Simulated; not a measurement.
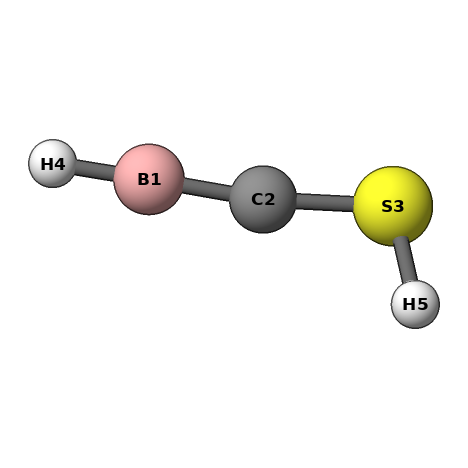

The questions are on Mulliken charges. Charge +1, singlet. The computed structure is the end point of a PBE-D4/def2-SVP optimisation. No frequency run is at hand to confirm it as a minimum. Level of theory: RKS PBE-D4/def2-SVP.

Which atom carries the highest charge (most positive or least negative)?

S3 (0.47 e).

And the lowest?

C2 (0.02 e).

List the Mulliken charges.

```
atom  value (e)
  B1       0.15
  C2       0.02
  S3       0.47
  H4       0.17
  H5       0.18
```

Mulliken values depend strongly on the basis set and can even reverse the polarity of a bond.

Time and hardware: the run behind this (5 atoms in its input) took 9.5 s of wall time on 2 threads of Arm Neoverse N1. The host was shared, and the program was a development build.
